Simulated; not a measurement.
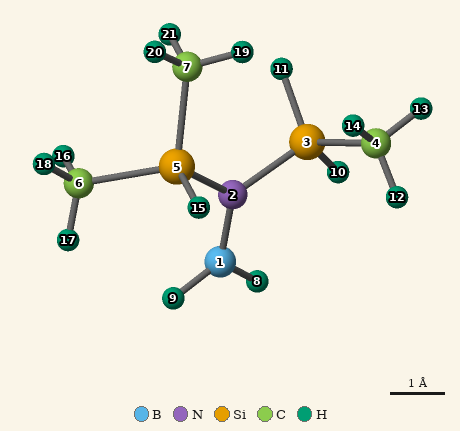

C$_{3}$H$_{14}$BNSi$_{2}$, before the relaxation. A ball-and-stick model, seen at a tilt.

The start comes from GFN2-xTB.

Method: RKS PBE0-D4/def2-TZVP.

The input:
```yaml
crystal:
  periodic: [false, false, false]
  atoms:
    - {symbol: B, position_ang: [-1.566550, -1.687370, -0.009170]}
    - {symbol: N, position_ang: [-0.548700, -0.741550, -0.223780]}
    - {symbol: Si, position_ang: [0.595310, -0.936750, -1.551410]}
    - {symbol: C, position_ang: [2.287240, -1.427610, -0.843850]}
    - {symbol: Si, position_ang: [-0.342390, 0.579030, 0.933990]}
    - {symbol: C, position_ang: [-2.021390, 1.356470, 1.364050]}
    - {symbol: C, position_ang: [0.758070, 1.956090, 0.227060]}
    - {symbol: H, position_ang: [-1.709220, -2.574430, -0.761730]}
    - {symbol: H, position_ang: [-2.266910, -1.594720, 0.925810]}
    - {symbol: H, position_ang: [0.093840, -1.979200, -2.448220]}
    - {symbol: H, position_ang: [0.660970, 0.336660, -2.280770]}
    - {symbol: H, position_ang: [2.239880, -2.397660, -0.356000]}
    - {symbol: H, position_ang: [3.032470, -1.491110, -1.630890]}
    - {symbol: H, position_ang: [2.641320, -0.710970, -0.108370]}
    - {symbol: H, position_ang: [0.302700, 0.007450, 2.133980]}
    - {symbol: H, position_ang: [-2.530680, 1.718210, 0.474610]}
    - {symbol: H, position_ang: [-2.677610, 0.640250, 1.845280]}
    - {symbol: H, position_ang: [-1.898650, 2.197170, 2.040210]}
    - {symbol: H, position_ang: [1.733400, 1.593430, -0.075200]}
    - {symbol: H, position_ang: [0.913230, 2.722290, 0.979330]}
    - {symbol: H, position_ang: [0.303650, 2.434330, -0.634910]}
basis:
  gaussian: {orbitals: def2-TZVP}
hamiltonian: {xc: pbe0, dispersion: d4}
relax: {f_tol: 0.005, max_steps: 150}
```

Launched with:
```bash
dft run in.yaml --threads 4 --pin off --events-out ev --progress --plain --max-ram 66560MiB --backend cuda --devices 0, --max-vram 37GiB
```

> What does the optimiser find from here?

Over 31 accepted moves (33 points after the start) the energy falls by 13.6 kJ/mol. Largest force component: 0.86 eV/Å at the start, 0.0026 eV/Å at the end. The line search rejected the trial steps at points 10, 22 of the run, counted from 0. The largest moves after the best rigid fit, 1.63 Å, are those of H9 and H19. By element the largest moves are H 1.63 Å, B 1.22 Å, C 1.00 Å, Si 0.45 Å, N 0.44 Å. Some distances before and after: Si3–C4 1.898 → 1.862 Å, Si5–C6 1.900 → 1.865 Å, B1–H8 1.172 → 1.204 Å, Si3–H11 1.469 → 1.491 Å. Bond angles that change, for instance: B1–N2–Si3 120.7° → 116.8°, C6–Si5–C7 107.4° → 110.7°, B1–N2–Si5 119.1° → 121.9°. Among other motions, groups turn about N2–Si5 by about 70°, N2–Si3 by about 35°.

Final geometry:

```xyz
21

B    -0.6914   -2.0746    0.7474
N    -0.4189   -0.8125    0.1905
Si    0.1760   -0.7885   -1.4620
C     1.9617   -1.3077   -1.5487
Si   -0.6243    0.6752    1.1103
C    -2.0430    1.6694    0.4186
C     0.9603    1.6630    1.0582
H    -0.5340   -3.0620    0.0765
H    -1.0744   -2.1748    1.8793
H    -0.6690   -1.6748   -2.3018
H     0.0344    0.6080   -1.9648
H     2.0827   -2.3241   -1.1663
H     2.3225   -1.2859   -2.5804
H     2.5893   -0.6409   -0.9525
H    -0.9218    0.2723    2.5096
H    -1.8567    1.9565   -0.6194
H    -2.9717    1.0949    0.4512
H    -2.1906    2.5841    0.9993
H     1.7942    1.0883    1.4683
H     0.8586    2.5766    1.6501
H     1.2161    1.9577    0.0368
```

The end point in the same view:

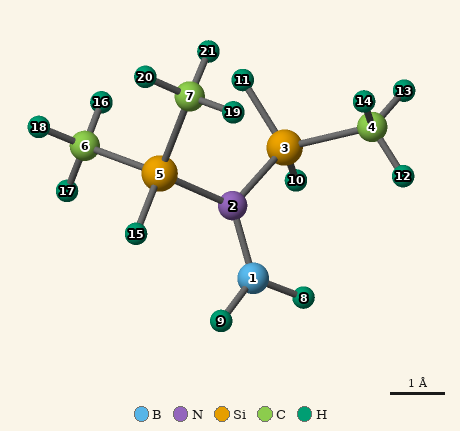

Run time: the PBE0-D4/def2-TZVP relaxation behind this (21 atoms in its input) needed 52 s (wall time) on one NVIDIA H100 GPU, with 4 threads of AMD EPYC 7R13. The host and GPU were shared with other jobs. The program was a development build.
